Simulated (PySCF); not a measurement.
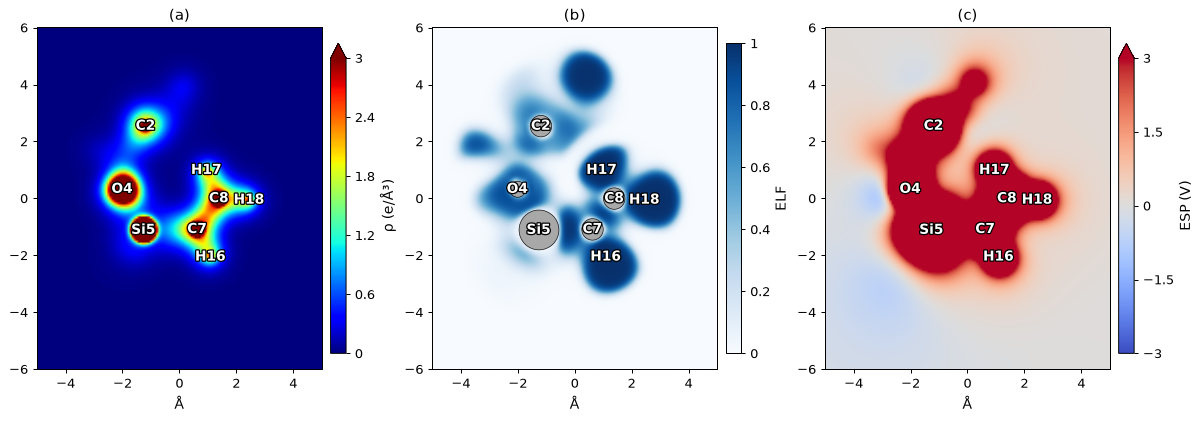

Figure. C$_{5}$H$_{10}$OSSi. (a) electron density; (b) electron localisation function; (c) molecular electrostatic potential on the plane of atoms C7, C8 and H18. Grey discs cover the atomic cores in the ELF map.

Geometry: GFN2-xTB.

The calculation used PySCF 2.14.0, PBE0/pcSseg-1, SCF density, gas phase, non-relativistic.

```yaml
atoms:
  - { symbol: C, position_ang: [-2.2859, 1.0583, 1.0588] }
  - { symbol: C, position_ang: [-1.6105, 1.0971, -0.0739] }
  - { symbol: C, position_ang: [-1.3080, -0.1031, -0.9168] }
  - { symbol: O, position_ang: [0.0231, -0.0835, -1.3648] }
  - { symbol: Si, position_ang: [1.2687, -1.0033, -0.8913] }
  - { symbol: S, position_ang: [2.8215, -0.2962, -2.1951] }
  - { symbol: C, position_ang: [1.8427, -0.8117, 0.8902] }
  - { symbol: C, position_ang: [1.2689, -0.0506, 1.8107] }
  - { symbol: H, position_ang: [-2.6681, 0.1331, 1.4590] }
  - { symbol: H, position_ang: [-2.4938, 1.9482, 1.6278] }
  - { symbol: H, position_ang: [-1.2220, 2.0269, -0.4664] }
  - { symbol: H, position_ang: [-1.5184, -1.0245, -0.3653] }
  - { symbol: H, position_ang: [-1.9401, -0.0832, -1.8153] }
  - { symbol: H, position_ang: [1.0099, -2.4136, -1.1873] }
  - { symbol: H, position_ang: [2.0303, 0.4161, -2.9793] }
  - { symbol: H, position_ang: [2.7343, -1.3633, 1.1628] }
  - { symbol: H, position_ang: [0.3828, 0.5269, 1.5994] }
  - { symbol: H, position_ang: [1.6558, 0.0329, 2.8151] }
```

Read the bonding off the picture.

The plane passes through C, O, Si and H nuclei.
C–C (1.33 Å): the density is about 2.3 e/Å³ at the midpoint; the ELF peaks at about 0.90 between the atoms (a multiple bond).
Si–O (1.62 Å): the density is about 1.2 e/Å³ at the midpoint; the ELF peaks at about 0.85 between the atoms (a polar covalent bond).
C–Si (1.88 Å): ρ is about 0.96 e/Å³ halfway; the ELF peaks at about 0.95 between the atoms (localised, covalent bonding).
C–H (1.08 Å): the density is about 2 e/Å³ at the midpoint; the ELF climbs to about 1 towards the hydrogen, as it does in any bond to H; an ordinary covalent bond to hydrogen.
The ELF also peaks beside O4, away from the bonds: lone-pair regions.
Outside the dense part of the molecule the potential is most negative (−0.8 V) near O4.

Run time: the PBE0/pcSseg-1 NMR shielding run behind this (18 atoms in its input) took 2 min on one thread of Intel Xeon at 2.5 GHz, with a peak memory of 0.91 GiB. The host was shared with other jobs.
